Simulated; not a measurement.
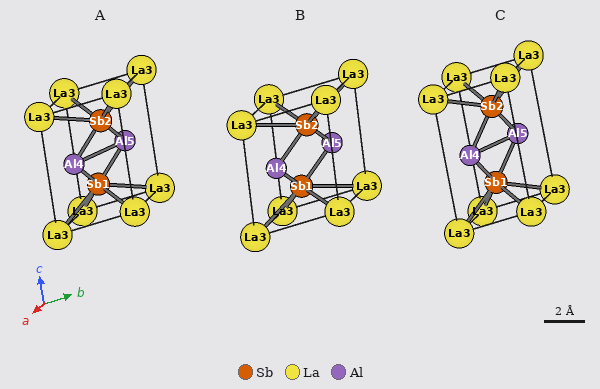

3 geometries from one relaxation of a crystal of LaAl2Sb2 (a generated structure, set up in I4/mmm), in shuffled order. Style: ball-and-stick. Shown: the cell of the calculation, slightly off an axis.

The start is a swapped structure.

These are results of DFT, PAW plane waves, PBE, not measurements. Settings: plane-wave cutoff 420 eV; k-point mesh 6 × 6 × 6; occupations methfessel paxton; smearing width 0.0758 eV; no spin polarisation; cell and atoms relaxed; at most 60 steps.

Q: Put them in the order of the run, from the start to the converged end.

A: B, A, C. They are steps 0, 3, 14, at +168 meV per atom, +107 meV per atom relative to the last. The largest moves relative to the cell, 0.063 Å, are those of Sb1 and Sb2. Sb1 goes along [1 1 −2]. La and Al stay in place. Cell: a = b 4.738 → 4.056 Å (−14.4 %), c 6.960 → 7.844 Å (+12.7 %), α 70.1° → 75.0°, β 70.1° → 75.0°. Volume −12.3 %. Near-neighbour distances that change, for instance: Al4–Al5 3.351 → 2.868 Å, Sb1–Sb2 2.741 → 3.155 Å, Sb1–La3 3.620 → 3.273 Å, Sb1–Al4 2.904 → 2.900 Å. Among the angles between lasting bonds that change: Sb1–Al4–Sb1 109.3° → 88.7°, Sb1–Al4–Sb2 109.5° → 120.7°. The space group stays I4/mmm (No. 139). The energy falls by 168 meV per atom in 11 accepted moves (14 points after the start). With the target pressure of 5 GPa, the enthalpy E + pV changes by −273 meV per atom. Largest force component: 1.3 eV/Å at the start, 0.00061 eV/Å at the end. The pressure goes from −0.48 to 5.00 GPa. The line search rejected the trial step at point 7 of the run. At 2 points the geometry stayed and the basis and grid were re-selected for the new cell (energy shift of 3.7 meV per atom at most each time).

Time and hardware: the run behind this (5 atoms in its input) took 97 s of wall time on 2 threads of Arm Neoverse V1, with a peak memory of 0.5 GiB. Command: `dft run input.yaml --threads 2 --pin off --max-ram 2560MiB --backend cpu --events-out ev --progress --plain --runs-dir out`. The host was shared, so the time is rough. The program was a development build.
